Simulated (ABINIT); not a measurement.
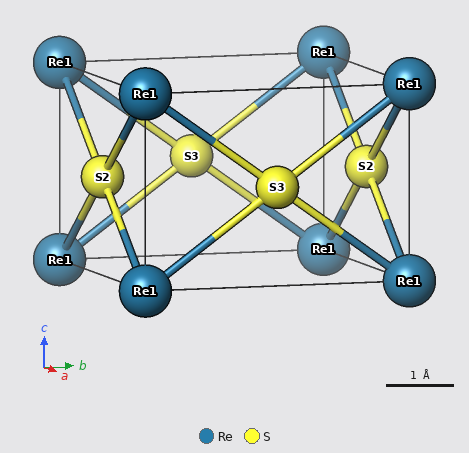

*The structure as given in the input (ball-and-stick view of the cell of the calculation, seen slightly off an axis; atoms are numbered from 1 in the order of the input).*

Near neighbours in the crystal (not all of them lie inside the picture): Re has 8 S at 2.56 Å; S has 4 Re at 2.56 Å.

# ReS₂: optical-spectrum calculation (part 1 of 2)

The run: optical-spectrum calculation of ReS₂ (P4/mmm, 3 atoms in the cell). Method and program: Kohn-Sham DFT of a periodic cell, RPBE, PseudoDojo NC SR PBE v0.5 standard, no spin polarisation (ABINIT 10.8.3).

The structure was built on a prototype by a generator; it need not be a known phase. The geometry was changed: volume scaled by 1.04.

### Input
```
# Datasets
ndtset 3

# Pseudopotentials
pp_dirpath "./"
pseudos "Re.upf, S.upf"

# Structure
acell 4.1675704181 4.1675704181 2.9805933869 Angstrom
rprim
     1.0000000000     0.0000000000     0.0000000000
     0.0000000000     1.0000000000     0.0000000000
     0.0000000000     0.0000000000     1.0000000000
ntypat 2
znucl 75 16
natom 3
typat 1 2 2
chkprim 0
chksymtnons 0
tolsym 1.0e-6
xred
            0.0            0.0            0.0
            1/2            0.0            1/2
            0.0            1/2            1/2

# Plane-wave basis
ecut 816.341587 eV

# k points
ngkpt 8 8 10
nshiftk 1
shiftk 0.5 0.5 0.5
istwfk *1

# Exchange and correlation
ixc 15

# Bands and occupations
occopt 3
tsmear 0.05 eV

# SCF cycle
nstep 80

# Output
iomode 3
prteig 0
prtebands 0

# Dataset 1: ground state
nband1 18
tolvrs1 1.0e-12
prtden1 1
prtwf1 0
kptopt1 1

# Dataset 2: empty bands at fixed density
iscf2 -3
getden2 1
nband2 26
nbdbuf2 4
tolwfr2 1.0e-12
nstep2 120
prtden2 0
kptopt2 1

# Dataset 3: wave functions and velocity matrix elements in the full zone
optdriver3 8
wfk_task3 "wfk_optics_fullbz"
getwfk3 2
nband3 22
kptopt3 1
prtevk3 1
inclvkb3 2
```

### File optic.abi
```
&FILES
 ddkfile_1 = 'runo_DS3_1_EVK.nc',
 ddkfile_2 = 'runo_DS3_2_EVK.nc',
 ddkfile_3 = 'runo_DS3_3_EVK.nc',
 wfkfile = 'runo_DS3_WFK.nc'
/
&PARAMETERS
 broadening = 0.005512,
 domega = 0.002,
 maxomega = 0.8,
 scissor = 0.000000,
 tolerance = 0.002
/
&COMPUTATIONS
 num_lin_comp = 2,
 lin_comp = 11,33,
 num_nonlin_comp = 0
/
```

Run on 1 thread of Arm Neoverse V2, 24 GiB of memory available, shared host.

Launch command:
```bash
abinit run.abi > log 2>&1
optic optic.abi > optic.log 2>&1
```

### Log
```
.Version 10.8.3 of ABINIT
 DATASET    1 : space group P4/m m m (#123); Bravais tP (primitive tetrag.)
================================================================================
 Values of the parameters that define the memory need for DATASET  1.
     intxc =       0    ionmov =       0      iscf =       7    lmnmax =       8
     lnmax =       8     mgfft =      40  mpssoang =       4    mqgrid =    3001
     natom =       3  nloc_mem =       1    nspden =       1   nspinor =       1
    nsppol =       1      nsym =      16    n1xccc =    2501    ntypat =       2
    occopt =       3   xclevel =       2
       mpw =        2764          nfft =       48000          nkpt =          50
================================================================================
================================================================================

 DATASET    2 : space group P4/m m m (#123); Bravais tP (primitive tetrag.)
================================================================================
 Values of the parameters that define the memory need for DATASET  2.
     intxc =       0    ionmov =       0      iscf =      -3    lmnmax =       8
     lnmax =       8     mgfft =      40  mpssoang =       4    mqgrid =    3001
     natom =       3  nloc_mem =       1    nspden =       1   nspinor =       1
    nsppol =       1      nsym =      16    n1xccc =    2501    ntypat =       2
    occopt =       3   xclevel =       2
       mpw =        2764          nfft =       48000          nkpt =          50
================================================================================
================================================================================

 DATASET    3 : space group P4/m m m (#123); Bravais tP (primitive tetrag.)
================================================================================
 Values of the parameters that define the memory need for DATASET  3.
     intxc =       0    ionmov =       0      iscf =       7    lmnmax =       8
     lnmax =       8     mgfft =      40  mpssoang =       4    mqgrid =    3001
     natom =       3  nloc_mem =       1    nspden =       1   nspinor =       1
    nsppol =       1      nsym =      16    n1xccc =    2501    ntypat =       2
    occopt =       3   xclevel =       2
       mpw =        2764          nfft =       48000          nkpt =          50
================================================================================
================================================================================

--------------------------------------------------------------------------------
------------- Echo of variables that govern the present computation ------------
--------------------------------------------------------------------------------
 -outvars: echo values of preprocessed input variables --------
            acell      7.8755667006E+00  7.8755667006E+00  5.6325051939E+00 Bohr
              amu      1.86207000E+02  3.20660000E+01
          chkprim           0
      chksymtnons           0
             ecut      3.00000000E+01 Hartree
           getden1          0
           getden2          1
           getden3          0
           getwfk1          0
           getwfk2          0
           getwfk3          2
             iscf1          7
             iscf2         -3
             iscf3          7
              ixc          15
           jdtset        1    2    3
         kptrlatt        8    0    0      0    8    0      0    0   10
          kptrlen      5.63250519E+01
            natom           3
            nband1         18
            nband2         26
            nband3         22
           nbdbuf1          0
           nbdbuf2          4
           nbdbuf3          0
           ndtset           3
            ngfft          40      40      30
             nkpt          50
            nstep1         80
            nstep2        120
            nstep3         80
             nsym          16
           ntypat           2
           occopt           3
        optdriver1          0
        optdriver2          0
        optdriver3          8
           prtden1          1
           prtden2          0
           prtden3          1
        prtebands           0
           prteig           0
           prtevk1          0
           prtevk2          0
           prtevk3          1
            prtwf1          0
            prtwf2          1
            prtwf3          1
           shiftk      5.00000000E-01  5.00000000E-01  5.00000000E-01
          spgroup         123
           tolsym      1.00000000E-06
           tolvrs1     1.00000000E-12
           tolvrs2     0.00000000E+00
           tolvrs3     0.00000000E+00
           tolwfr1     0.00000000E+00
           tolwfr2     1.00000000E-12
           tolwfr3     0.00000000E+00
           tsmear      1.83746611E-03 Hartree
            typat      1  2  2
         wfk_task1          0
         wfk_task2          0
         wfk_task3          7
           xangst      0.0000000000E+00  0.0000000000E+00  0.0000000000E+00
                       2.0837852091E+00  0.0000000000E+00  1.4902966934E+00
                       0.0000000000E+00  2.0837852091E+00  1.4902966934E+00
            xcart      0.0000000000E+00  0.0000000000E+00  0.0000000000E+00
                       3.9377833503E+00  0.0000000000E+00  2.8162525970E+00
                       0.0000000000E+00  3.9377833503E+00  2.8162525970E+00
             xred      0.0000000000E+00  0.0000000000E+00  0.0000000000E+00
                       5.0000000000E-01  0.0000000000E+00  5.0000000000E-01
                       0.0000000000E+00  5.0000000000E-01  5.0000000000E-01
            znucl       75.00000   16.00000

================================================================================

 chkinp: Checking input parameters for consistency, jdtset=   1.

 chkinp: Checking input parameters for consistency, jdtset=   2.

 chkinp: Checking input parameters for consistency, jdtset=   3.

================================================================================
== DATASET  1 ==================================================================

--- !DatasetInfo
iteration_state: {dtset: 1, }
dimensions: {natom: 3, nkpt: 50, mband: 18, nsppol: 1, nspinor: 1, nspden: 1, mpw: 2764, }
cutoff_energies: {ecut:  30.0, pawecutdg:  -1.0, }
electrons: {nelect:   2.70000000E+01, charge:   0.00000000E+00, occopt:   3.00000000E+00, tsmear:   1.83746611E-03, }
meta: {optdriver: 0, ionmov: 0, optcell: 0, iscf: 7, paral_kgb: 0, }
...

 Exchange-correlation functional for the present dataset will be:
  GGA: RPBE functional - ixc=15
  Hammer, L. B. Hansen, and J. K. Norskov, PRB 59, 7413 (1999)

 Real(R)+Recip(G) space primitive vectors, cartesian coordinates (Bohr,Bohr^-1):
 R(1)=  7.8755667  0.0000000  0.0000000  G(1)=  0.1269750  0.0000000  0.0000000
 R(2)=  0.0000000  7.8755667  0.0000000  G(2)=  0.0000000  0.1269750  0.0000000
 R(3)=  0.0000000  0.0000000  5.6325052  G(3)=  0.0000000  0.0000000  0.1775409
 Unit cell volume ucvol=  3.4935360E+02 bohr^3
 Angles (23,13,12)=  9.00000000E+01  9.00000000E+01  9.00000000E+01 degrees

 getcut: wavevector=  0.0000  0.0000  0.0000  ngfft=  40  40  30
         ecut(hartree)=     30.000   => boxcut(ratio)=   2.05993

--- Pseudopotential description ------------------------------------------------
- pspini: atom type   1  psp file is ./Re.upf
  75.00000  15.00000  171031                  znucl, zion, pspdat
12 -101130 3 -1 1378                          pspcod,pspxc,lmax,lloc,mmax
     nproj     2     2     2     2

- pspini: atom type   2  psp file is ./S.upf
  16.00000   6.00000  220131                  znucl, zion, pspdat
12 -101130 2 -1 1148                          pspcod,pspxc,lmax,lloc,mmax
     nproj     2     2     2     0

   1.22065608E+03                                ecore*ucvol(ha*bohr**3)
--------------------------------------------------------------------------------

================================================================================

--- !BeginCycle
iteration_state: {dtset: 1, }
solver: {iscf: 7, nstep: 80, nline: 4, wfoptalg: 0, }
tolerances: {tolvrs: 1.00E-12, }
...

     iter   Etot(hartree)      deltaE(h)  residm     vres2
 ETOT  1  -108.67205691891    -1.087E+02 1.106E-01 1.465E+02
 ETOT  2  -108.35337494232     3.187E-01 6.198E-02 1.627E+03
 ETOT  3  -108.76713509363    -4.138E-01 8.113E-03 1.980E+00
 ETOT  4  -108.76768309814    -5.480E-04 4.050E-03 2.141E-01
 ETOT  5  -108.76769795983    -1.486E-05 3.198E-03 1.157E-01
 ETOT  6  -108.76771860572    -2.065E-05 1.942E-03 2.574E-03
 ETOT  7  -108.76771908330    -4.776E-07 1.103E-03 1.319E-04
 ETOT  8  -108.76771909690    -1.359E-08 4.747E-04 2.077E-06
 ETOT  9  -108.76771909710    -2.054E-10 2.261E-04 8.035E-08
 ETOT 10  -108.76771909711    -1.323E-11 1.327E-04 1.984E-08
 ETOT 11  -108.76771909712    -2.743E-12 8.059E-05 1.555E-10
 ETOT 12  -108.76771909712    -1.307E-12 9.113E-05 3.424E-12
 ETOT 13  -108.76771909712    -3.126E-13 5.448E-05 8.102E-13

 At SCF step   13       vres2   =  8.10E-13 < tolvrs=  1.00E-12 =>converged.

 Cartesian components of stress tensor (hartree/bohr^3)
  sigma(1 1)=  7.26143793E-05  sigma(3 2)=  0.00000000E+00
  sigma(2 2)=  7.26143793E-05  sigma(3 1)=  0.00000000E+00
  sigma(3 3)=  1.44873064E-04  sigma(2 1)=  0.00000000E+00
```

Run time: the ABINIT run behind this (3 atoms in its input) needed 4 min on one thread of Arm Neoverse V2. The machine was shared with other jobs.
